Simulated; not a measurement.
# Molecular dynamics of SiH$_{3}$F (part 1 of 2)

SiH$_{3}$F, computed with RKS PBE0-D4/def2-SVP.

It belongs to a series of runs on one base structure; here: dynamics from the start.

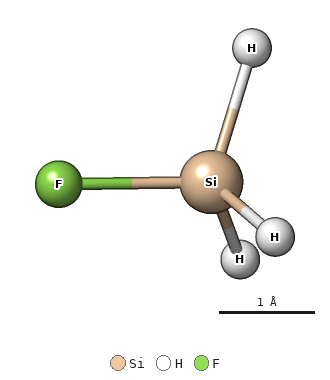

*The starting structure (ball-and-stick view, seen at a tilt).*

**Summary**

- outcome: finished
- mean temperature over the second half: 157 K
- trajectory: 150 steps, 75 fs
- ensemble: nve
- temperature in the input: 300.0 K
- time step: 0.5 fs
- potential energy (last step): −10633.7162 eV
- mean-field energy (last step): −10633.6777 eV
- largest force (length of the vector) (last step): 1.156 eV/Å
- hardware: 1 thread of Arm Neoverse V2, 24 GiB of memory available, shared host
- wall time: 1.8 min
- peak memory: 0.085 GiB

**Remarks**

So short a trajectory is not equilibrated.

**The input**
```yaml
crystal:
  periodic: [false, false, false]
  atoms:
    - { symbol: Si, position_ang: [0.007195, -0.011973, 0.005155] }
    - { symbol: H, position_ang: [-0.004924, 0.00869, 1.494085] }
    - { symbol: H, position_ang: [1.407066, 0.008704, -0.50222] }
    - { symbol: F, position_ang: [-0.758582, 1.314491, -0.536459] }
    - { symbol: H, position_ang: [-0.710555, -1.213912, -0.502461] }
basis:
  gaussian: { orbitals: def2-SVP }
hamiltonian:
  xc: pbe0
  dispersion: d4
md:
  timestep: 0.5
  n_steps: 150
  ensemble: nve
  temperature: 300.0
  initial_velocities: maxwell_boltzmann
  seed: 654306
```

Run as:
```bash
dft run input.yaml --threads 1 --pin off --max-ram 2048MiB --backend cpu --events-out ev --progress --plain --runs-dir out
```

**Log**
```
Engine: dft, aarch64-unknown-linux-gnu
Functional definition: PBE0
  parameter a = 0.25
  parameter kappa = 0.804
  parameter beta = 0.06672455060314922
  exchange = (1 - a)*pbe_x(kappa = kappa, mu = beta*pi^2/3) + a*exact_x
  correlation = pbe_c(beta = beta)
474 factors; integrals over basis functions are off by at most 3.0e-4 eV
mean field evaluation 1: about -10632.6555 eV, gradient 2.7e1 eV
mean field evaluation 2: about -10631.3720 eV, gradient 4.0e1 eV
mean field evaluation 4: about -10633.7240 eV, gradient 1.7e-1 eV
mean field evaluation 8: about -10633.7239 eV, gradient 7.3e-4 eV
mean field -10633.72389008 eV, -390.7821451636 hartree, gradient 1.4e-5 eV, S^2 0.000000; 0 other end points of the search recorded, 0 dependent functions left out
the calculation of the forces begins
reference -10633.72391016 eV, -390.7821459014 hartree; 13, 13 occupied and 34, 34 virtual orbitals, 474 factors
md step     0: t =     0.00 fs  T =   300.0 K  F+E_penalty+E_count = -10633.76232355 eV  E_kin = 0.116334 eV  conserved = -10633.64598955 eV  (19 SCF iters)
these checks for a lower state are left out or cut short: starts, cluster_reference, orbital_swaps, neighbouring_geometries, increment
474 factors; integrals over basis functions are off by at most 3.0e-4 eV
mean field evaluation 16: about -10633.7213 eV, gradient 1.5e-5 eV
mean field -10633.72130478 eV, -390.7820501555 hartree, gradient 1.6e-5 eV, S^2 0.000000; 0 other end points of the search recorded, 0 dependent functions left out
the calculation of the forces begins
reference -10633.72132487 eV, -390.7820508938 hartree; 13, 13 occupied and 34, 34 virtual orbitals, 474 factors
md step     1: t =     0.50 fs  T =   293.4 K  F+E_penalty+E_count = -10633.75975122 eV  E_kin = 0.113786 eV  conserved = -10633.64596485 eV  (20 SCF iters)
[... from here on the SCF iterations and repeated set-up lines of each step are left out, up to the last step ...]
md step     2: t =     1.00 fs  T =   274.7 K  F+E_penalty+E_count = -10633.75241263 eV  E_kin = 0.106517 eV  conserved = -10633.64589583 eV  (20 SCF iters)
md step     3: t =     1.50 fs  T =   246.6 K  F+E_penalty+E_count = -10633.74140761 eV  E_kin = 0.095614 eV  conserved = -10633.64579351 eV  (21 SCF iters)
md step     4: t =     2.00 fs  T =   213.2 K  F+E_penalty+E_count = -10633.72835692 eV  E_kin = 0.082681 eV  conserved = -10633.64567609 eV  (21 SCF iters)
md step     5: t =     2.50 fs  T =   179.4 K  F+E_penalty+E_count = -10633.71512074 eV  E_kin = 0.069557 eV  conserved = -10633.64556422 eV  (21 SCF iters)
md step     6: t =     3.00 fs  T =   149.6 K  F+E_penalty+E_count = -10633.70347701 eV  E_kin = 0.058001 eV  conserved = -10633.64547628 eV  (19 SCF iters)
md step     7: t =     3.50 fs  T =   127.4 K  F+E_penalty+E_count = -10633.69481906 eV  E_kin = 0.049392 eV  conserved = -10633.64542678 eV  (18 SCF iters)
md step     8: t =     4.00 fs  T =   114.8 K  F+E_penalty+E_count = -10633.68992662 eV  E_kin = 0.044503 eV  conserved = -10633.64542315 eV  (20 SCF iters)
md step     9: t =     4.50 fs  T =   111.9 K  F+E_penalty+E_count = -10633.68885778 eV  E_kin = 0.043395 eV  conserved = -10633.64546298 eV  (18 SCF iters)
md step    10: t =     5.00 fs  T =   117.2 K  F+E_penalty+E_count = -10633.69098344 eV  E_kin = 0.045447 eV  conserved = -10633.64553633 eV  (18 SCF iters)
md step    11: t =     5.50 fs  T =   127.7 K  F+E_penalty+E_count = -10633.69514277 eV  E_kin = 0.049515 eV  conserved = -10633.64562783 eV  (21 SCF iters)
md step    12: t =     6.00 fs  T =   139.7 K  F+E_penalty+E_count = -10633.69987938 eV  E_kin = 0.054159 eV  conserved = -10633.64572083 eV  (21 SCF iters)
md step    13: t =     6.50 fs  T =   149.3 K  F+E_penalty+E_count = -10633.70370455 eV  E_kin = 0.057904 eV  conserved = -10633.64580096 eV  (21 SCF iters)
md step    14: t =     7.00 fs  T =   153.4 K  F+E_penalty+E_count = -10633.70533953 eV  E_kin = 0.059484 eV  conserved = -10633.64585517 eV  (21 SCF iters)
md step    15: t =     7.50 fs  T =   149.7 K  F+E_penalty+E_count = -10633.70391849 eV  E_kin = 0.058043 eV  conserved = -10633.64587580 eV  (21 SCF iters)
md step    16: t =     8.00 fs  T =   137.4 K  F+E_penalty+E_count = -10633.69912580 eV  E_kin = 0.053268 eV  conserved = -10633.64585805 eV  (21 SCF iters)
md step    17: t =     8.50 fs  T =   117.3 K  F+E_penalty+E_count = -10633.69126890 eV  E_kin = 0.045468 eV  conserved = -10633.64580135 eV  (20 SCF iters)
md step    18: t =     9.00 fs  T =    91.7 K  F+E_penalty+E_count = -10633.68127264 eV  E_kin = 0.035561 eV  conserved = -10633.64571204 eV  (22 SCF iters)
md step    19: t =     9.50 fs  T =    64.4 K  F+E_penalty+E_count = -10633.67057622 eV  E_kin = 0.024973 eV  conserved = -10633.64560277 eV  (20 SCF iters)
md step    20: t =    10.00 fs  T =    39.8 K  F+E_penalty+E_count = -10633.66092862 eV  E_kin = 0.015437 eV  conserved = -10633.64549193 eV  (19 SCF iters)
md step    21: t =    10.50 fs  T =    22.4 K  F+E_penalty+E_count = -10633.65409292 eV  E_kin = 0.008692 eV  conserved = -10633.64540132 eV  (17 SCF iters)
md step    22: t =    11.00 fs  T =    15.9 K  F+E_penalty+E_count = -10633.65150335 eV  E_kin = 0.006152 eV  conserved = -10633.64535109 eV  (17 SCF iters)
md step    23: t =    11.50 fs  T =    22.2 K  F+E_penalty+E_count = -10633.65395062 eV  E_kin = 0.008596 eV  conserved = -10633.64535438 eV  (15 SCF iters)
md step    24: t =    12.00 fs  T =    41.2 K  F+E_penalty+E_count = -10633.66138005 eV  E_kin = 0.015967 eV  conserved = -10633.64541291 eV  (15 SCF iters)
md step    25: t =    12.50 fs  T =    70.5 K  F+E_penalty+E_count = -10633.67286701 eV  E_kin = 0.027351 eV  conserved = -10633.64551613 eV  (18 SCF iters)
md step    26: t =    13.00 fs  T =   106.1 K  F+E_penalty+E_count = -10633.68678281 eV  E_kin = 0.041139 eV  conserved = -10633.64564374 eV  (19 SCF iters)
md step    27: t =    13.50 fs  T =   142.7 K  F+E_penalty+E_count = -10633.70110995 eV  E_kin = 0.055339 eV  conserved = -10633.64577141 eV  (21 SCF iters)
md step    28: t =    14.00 fs  T =   175.2 K  F+E_penalty+E_count = -10633.71382502 eV  E_kin = 0.067949 eV  conserved = -10633.64587579 eV  (21 SCF iters)
md step    29: t =    14.50 fs  T =   199.4 K  F+E_penalty+E_count = -10633.72326372 eV  E_kin = 0.077323 eV  conserved = -10633.64594037 eV  (21 SCF iters)
md step    30: t =    15.00 fs  T =   212.6 K  F+E_penalty+E_count = -10633.72839353 eV  E_kin = 0.082438 eV  conserved = -10633.64595572 eV  (20 SCF iters)
md step    31: t =    15.50 fs  T =   214.1 K  F+E_penalty+E_count = -10633.72896205 eV  E_kin = 0.083041 eV  conserved = -10633.64592144 eV  (21 SCF iters)
md step    32: t =    16.00 fs  T =   205.4 K  F+E_penalty+E_count = -10633.72550593 eV  E_kin = 0.079660 eV  conserved = -10633.64584556 eV  (20 SCF iters)
md step    33: t =    16.50 fs  T =   189.5 K  F+E_penalty+E_count = -10633.71922857 eV  E_kin = 0.073487 eV  conserved = -10633.64574172 eV  (20 SCF iters)
md step    34: t =    17.00 fs  T =   170.6 K  F+E_penalty+E_count = -10633.71177314 eV  E_kin = 0.066144 eV  conserved = -10633.64562936 eV  (21 SCF iters)
md step    35: t =    17.50 fs  T =   153.2 K  F+E_penalty+E_count = -10633.70491851 eV  E_kin = 0.059389 eV  conserved = -10633.64552959 eV  (21 SCF iters)
md step    36: t =    18.00 fs  T =   141.3 K  F+E_penalty+E_count = -10633.70025065 eV  E_kin = 0.054791 eV  conserved = -10633.64545971 eV  (18 SCF iters)
md step    37: t =    18.50 fs  T =   137.8 K  F+E_penalty+E_count = -10633.69887517 eV  E_kin = 0.053442 eV  conserved = -10633.64543323 eV  (19 SCF iters)
md step    38: t =    19.00 fs  T =   143.8 K  F+E_penalty+E_count = -10633.70121737 eV  E_kin = 0.055764 eV  conserved = -10633.64545322 eV  (19 SCF iters)
md step    39: t =    19.50 fs  T =   158.5 K  F+E_penalty+E_count = -10633.70696421 eV  E_kin = 0.061450 eV  conserved = -10633.64551458 eV  (18 SCF iters)
md step    40: t =    20.00 fs  T =   179.3 K  F+E_penalty+E_count = -10633.71514510 eV  E_kin = 0.069540 eV  conserved = -10633.64560497 eV  (20 SCF iters)
md step    41: t =    20.50 fs  T =   202.7 K  F+E_penalty+E_count = -10633.72432767 eV  E_kin = 0.078620 eV  conserved = -10633.64570744 eV  (20 SCF iters)
md step    42: t =    21.00 fs  T =   224.5 K  F+E_penalty+E_count = -10633.73288000 eV  E_kin = 0.087075 eV  conserved = -10633.64580500 eV  (21 SCF iters)
md step    43: t =    21.50 fs  T =   240.8 K  F+E_penalty+E_count = -10633.73924277 eV  E_kin = 0.093360 eV  conserved = -10633.64588306 eV  (21 SCF iters)
md step    44: t =    22.00 fs  T =   248.2 K  F+E_penalty+E_count = -10633.74216988 eV  E_kin = 0.096240 eV  conserved = -10633.64592950 eV  (21 SCF iters)
md step    45: t =    22.50 fs  T =   244.9 K  F+E_penalty+E_count = -10633.74091840 eV  E_kin = 0.094981 eV  conserved = -10633.64593769 eV  (21 SCF iters)
md step    46: t =    23.00 fs  T =   230.7 K  F+E_penalty+E_count = -10633.73536716 eV  E_kin = 0.089462 eV  conserved = -10633.64590476 eV  (21 SCF iters)
md step    47: t =    23.50 fs  T =   206.9 K  F+E_penalty+E_count = -10633.72606144 eV  E_kin = 0.080229 eV  conserved = -10633.64583222 eV  (21 SCF iters)
md step    48: t =    24.00 fs  T =   176.5 K  F+E_penalty+E_count = -10633.71417160 eV  E_kin = 0.068442 eV  conserved = -10633.64572918 eV  (20 SCF iters)
md step    49: t =    24.50 fs  T =   143.7 K  F+E_penalty+E_count = -10633.70134693 eV  E_kin = 0.055736 eV  conserved = -10633.64561102 eV  (21 SCF iters)
md step    50: t =    25.00 fs  T =   113.4 K  F+E_penalty+E_count = -10633.68946894 eV  E_kin = 0.043971 eV  conserved = -10633.64549811 eV  (21 SCF iters)
md step    51: t =    25.50 fs  T =    90.0 K  F+E_penalty+E_count = -10633.68032714 eV  E_kin = 0.034915 eV  conserved = -10633.64541246 eV  (18 SCF iters)
md step    52: t =    26.00 fs  T =    77.1 K  F+E_penalty+E_count = -10633.67527365 eV  E_kin = 0.029901 eV  conserved = -10633.64537232 eV  (19 SCF iters)
md step    53: t =    26.50 fs  T =    76.2 K  F+E_penalty+E_count = -10633.67493882 eV  E_kin = 0.029552 eV  conserved = -10633.64538725 eV  (20 SCF iters)
md step    54: t =    27.00 fs  T =    86.7 K  F+E_penalty+E_count = -10633.67908606 eV  E_kin = 0.033632 eV  conserved = -10633.64545455 eV  (19 SCF iters)
md step    55: t =    27.50 fs  T =   106.0 K  F+E_penalty+E_count = -10633.68665410 eV  E_kin = 0.041094 eV  conserved = -10633.64555983 eV  (21 SCF iters)
md step    56: t =    28.00 fs  T =   129.7 K  F+E_penalty+E_count = -10633.69597962 eV  E_kin = 0.050299 eV  conserved = -10633.64568104 eV  (21 SCF iters)
md step    57: t =    28.50 fs  T =   153.0 K  F+E_penalty+E_count = -10633.70514224 eV  E_kin = 0.059348 eV  conserved = -10633.64579385 eV  (21 SCF iters)
md step    58: t =    29.00 fs  T =   171.4 K  F+E_penalty+E_count = -10633.71234628 eV  E_kin = 0.066470 eV  conserved = -10633.64587663 eV  (20 SCF iters)
md step    59: t =    29.50 fs  T =   181.4 K  F+E_penalty+E_count = -10633.71625808 eV  E_kin = 0.070342 eV  conserved = -10633.64591601 eV  (20 SCF iters)
md step    60: t =    30.00 fs  T =   181.4 K  F+E_penalty+E_count = -10633.71623168 eV  E_kin = 0.070326 eV  conserved = -10633.64590605 eV  (21 SCF iters)
md step    61: t =    30.50 fs  T =   171.6 K  F+E_penalty+E_count = -10633.71240124 eV  E_kin = 0.066551 eV  conserved = -10633.64585069 eV  (20 SCF iters)
md step    62: t =    31.00 fs  T =   154.4 K  F+E_penalty+E_count = -10633.70562690 eV  E_kin = 0.059867 eV  conserved = -10633.64576029 eV  (21 SCF iters)
md step    63: t =    31.50 fs  T =   133.2 K  F+E_penalty+E_count = -10633.69731894 eV  E_kin = 0.051666 eV  conserved = -10633.64565286 eV  (21 SCF iters)
md step    64: t =    32.00 fs  T =   112.5 K  F+E_penalty+E_count = -10633.68916085 eV  E_kin = 0.043612 eV  conserved = -10633.64554874 eV  (18 SCF iters)
md step    65: t =    32.50 fs  T =    96.2 K  F+E_penalty+E_count = -10633.68278860 eV  E_kin = 0.037321 eV  conserved = -10633.64546798 eV  (19 SCF iters)
md step    66: t =    33.00 fs  T =    87.8 K  F+E_penalty+E_count = -10633.67947947 eV  E_kin = 0.034055 eV  conserved = -10633.64542431 eV  (17 SCF iters)
md step    67: t =    33.50 fs  T =    89.0 K  F+E_penalty+E_count = -10633.67992197 eV  E_kin = 0.034497 eV  conserved = -10633.64542545 eV  (17 SCF iters)
md step    68: t =    34.00 fs  T =    99.6 K  F+E_penalty+E_count = -10633.68410247 eV  E_kin = 0.038633 eV  conserved = -10633.64546901 eV  (17 SCF iters)
md step    69: t =    34.50 fs  T =   118.1 K  F+E_penalty+E_count = -10633.69133694 eV  E_kin = 0.045792 eV  conserved = -10633.64554529 eV  (18 SCF iters)
md step    70: t =    35.00 fs  T =   141.3 K  F+E_penalty+E_count = -10633.70042218 eV  E_kin = 0.054783 eV  conserved = -10633.64563921 eV  (18 SCF iters)
md step    71: t =    35.50 fs  T =   165.4 K  F+E_penalty+E_count = -10633.70986606 eV  E_kin = 0.064131 eV  conserved = -10633.64573466 eV  (20 SCF iters)
md step    72: t =    36.00 fs  T =   186.5 K  F+E_penalty+E_count = -10633.71814198 eV  E_kin = 0.072324 eV  conserved = -10633.64581785 eV  (21 SCF iters)
md step    73: t =    36.50 fs  T =   201.3 K  F+E_penalty+E_count = -10633.72392134 eV  E_kin = 0.078045 eV  conserved = -10633.64587682 eV  (21 SCF iters)
md step    74: t =    37.00 fs  T =   207.2 K  F+E_penalty+E_count = -10633.72626366 eV  E_kin = 0.080361 eV  conserved = -10633.64590291 eV  (21 SCF iters)
md step    75: t =    37.50 fs  T =   203.4 K  F+E_penalty+E_count = -10633.72475191 eV  E_kin = 0.078859 eV  conserved = -10633.64589294 eV  (20 SCF iters)
md step    76: t =    38.00 fs  T =   190.1 K  F+E_penalty+E_count = -10633.71956004 eV  E_kin = 0.073715 eV  conserved = -10633.64584546 eV  (21 SCF iters)
md step    77: t =    38.50 fs  T =   169.4 K  F+E_penalty+E_count = -10633.71145819 eV  E_kin = 0.065693 eV  conserved = -10633.64576555 eV  (20 SCF iters)
md step    78: t =    39.00 fs  T =   144.6 K  F+E_penalty+E_count = -10633.70172894 eV  E_kin = 0.056065 eV  conserved = -10633.64566407 eV  (21 SCF iters)
md step    79: t =    39.50 fs  T =   119.7 K  F+E_penalty+E_count = -10633.69199126 eV  E_kin = 0.046434 eV  conserved = -10633.64555741 eV  (21 SCF iters)
md step    80: t =    40.00 fs  T =    99.2 K  F+E_penalty+E_count = -10633.68393724 eV  E_kin = 0.038472 eV  conserved = -10633.64546556 eV  (19 SCF iters)
md step    81: t =    40.50 fs  T =    86.7 K  F+E_penalty+E_count = -10633.67901688 eV  E_kin = 0.033609 eV  conserved = -10633.64540760 eV  (18 SCF iters)
md step    82: t =    41.00 fs  T =    84.4 K  F+E_penalty+E_count = -10633.67813845 eV  E_kin = 0.032741 eV  conserved = -10633.64539734 eV  (22 SCF iters)
md step    83: t =    41.50 fs  T =    92.9 K  F+E_penalty+E_count = -10633.68146076 eV  E_kin = 0.036023 eV  conserved = -10633.64543781 eV  (20 SCF iters)
md step    84: t =    42.00 fs  T =   110.4 K  F+E_penalty+E_count = -10633.68834520 eV  E_kin = 0.042825 eV  conserved = -10633.64552065 eV  (20 SCF iters)
md step    85: t =    42.50 fs  T =   133.7 K  F+E_penalty+E_count = -10633.69748534 eV  E_kin = 0.051857 eV  conserved = -10633.64562789 eV  (21 SCF iters)
md step    86: t =    43.00 fs  T =   158.5 K  F+E_penalty+E_count = -10633.70718434 eV  E_kin = 0.061447 eV  conserved = -10633.64573751 eV  (21 SCF iters)
md step    87: t =    43.50 fs  T =   180.2 K  F+E_penalty+E_count = -10633.71570418 eV  E_kin = 0.069877 eV  conserved = -10633.64582736 eV  (21 SCF iters)
md step    88: t =    44.00 fs  T =   195.3 K  F+E_penalty+E_count = -10633.72160845 eV  E_kin = 0.075727 eV  conserved = -10633.64588165 eV  (21 SCF iters)
md step    89: t =    44.50 fs  T =   201.5 K  F+E_penalty+E_count = -10633.72402068 eV  E_kin = 0.078129 eV  conserved = -10633.64589142 eV  (21 SCF iters)
md step    90: t =    45.00 fs  T =   198.3 K  F+E_penalty+E_count = -10633.72276420 eV  E_kin = 0.076908 eV  conserved = -10633.64585667 eV  (21 SCF iters)
md step    91: t =    45.50 fs  T =   187.2 K  F+E_penalty+E_count = -10633.71836595 eV  E_kin = 0.072580 eV  conserved = -10633.64578567 eV  (21 SCF iters)
md step    92: t =    46.00 fs  T =   170.8 K  F+E_penalty+E_count = -10633.71193325 eV  E_kin = 0.066242 eV  conserved = -10633.64569151 eV  (21 SCF iters)
md step    93: t =    46.50 fs  T =   153.0 K  F+E_penalty+E_count = -10633.70493526 eV  E_kin = 0.059342 eV  conserved = -10633.64559277 eV  (21 SCF iters)
md step    94: t =    47.00 fs  T =   137.7 K  F+E_penalty+E_count = -10633.69891743 eV  E_kin = 0.053409 eV  conserved = -10633.64550808 eV  (20 SCF iters)
md step    95: t =    47.50 fs  T =   128.3 K  F+E_penalty+E_count = -10633.69520850 eV  E_kin = 0.049755 eV  conserved = -10633.64545373 eV  (19 SCF iters)
md step    96: t =    48.00 fs  T =   127.0 K  F+E_penalty+E_count = -10633.69466950 eV  E_kin = 0.049231 eV  conserved = -10633.64543860 eV  (20 SCF iters)
md step    97: t =    48.50 fs  T =   134.3 K  F+E_penalty+E_count = -10633.69754209 eV  E_kin = 0.052077 eV  conserved = -10633.64546471 eV  (20 SCF iters)
md step    98: t =    49.00 fs  T =   149.3 K  F+E_penalty+E_count = -10633.70341779 eV  E_kin = 0.057891 eV  conserved = -10633.64552663 eV  (19 SCF iters)
md step    99: t =    49.50 fs  T =   169.5 K  F+E_penalty+E_count = -10633.71132908 eV  E_kin = 0.065717 eV  conserved = -10633.64561180 eV  (21 SCF iters)
md step   100: t =    50.00 fs  T =   191.4 K  F+E_penalty+E_count = -10633.71993693 eV  E_kin = 0.074232 eV  conserved = -10633.64570524 eV  (21 SCF iters)
md step   101: t =    50.50 fs  T =   211.4 K  F+E_penalty+E_count = -10633.72776449 eV  E_kin = 0.081972 eV  conserved = -10633.64579292 eV  (20 SCF iters)
md step   102: t =    51.00 fs  T =   225.8 K  F+E_penalty+E_count = -10633.73343095 eV  E_kin = 0.087569 eV  conserved = -10633.64586166 eV  (20 SCF iters)
md step   103: t =    51.50 fs  T =   232.0 K  F+E_penalty+E_count = -10633.73585857 eV  E_kin = 0.089957 eV  conserved = -10633.64590125 eV  (21 SCF iters)
md step   104: t =    52.00 fs  T =   228.3 K  F+E_penalty+E_count = -10633.73443283 eV  E_kin = 0.088527 eV  conserved = -10633.64590620 eV  (20 SCF iters)
md step   105: t =    52.50 fs  T =   214.6 K  F+E_penalty+E_count = -10633.72910190 eV  E_kin = 0.083228 eV  conserved = -10633.64587405 eV  (21 SCF iters)
md step   106: t =    53.00 fs  T =   192.4 K  F+E_penalty+E_count = -10633.72041279 eV  E_kin = 0.074606 eV  conserved = -10633.64580638 eV  (21 SCF iters)
md step   107: t =    53.50 fs  T =   164.4 K  F+E_penalty+E_count = -10633.70947011 eV  E_kin = 0.063758 eV  conserved = -10633.64571168 eV  (21 SCF iters)
md step   108: t =    54.00 fs  T =   134.6 K  F+E_penalty+E_count = -10633.69779887 eV  E_kin = 0.052195 eV  conserved = -10633.64560433 eV  (21 SCF iters)
md step   109: t =    54.50 fs  T =   107.3 K  F+E_penalty+E_count = -10633.68711413 eV  E_kin = 0.041611 eV  conserved = -10633.64550332 eV  (18 SCF iters)
md step   110: t =    55.00 fs  T =    86.6 K  F+E_penalty+E_count = -10633.67901955 eV  E_kin = 0.033591 eV  conserved = -10633.64542900 eV  (19 SCF iters)
md step   111: t =    55.50 fs  T =    75.5 K  F+E_penalty+E_count = -10633.67468909 eV  E_kin = 0.029291 eV  conserved = -10633.64539807 eV  (17 SCF iters)
md step   112: t =    56.00 fs  T =    75.3 K  F+E_penalty+E_count = -10633.67460941 eV  E_kin = 0.029191 eV  conserved = -10633.64541855 eV  (17 SCF iters)
```
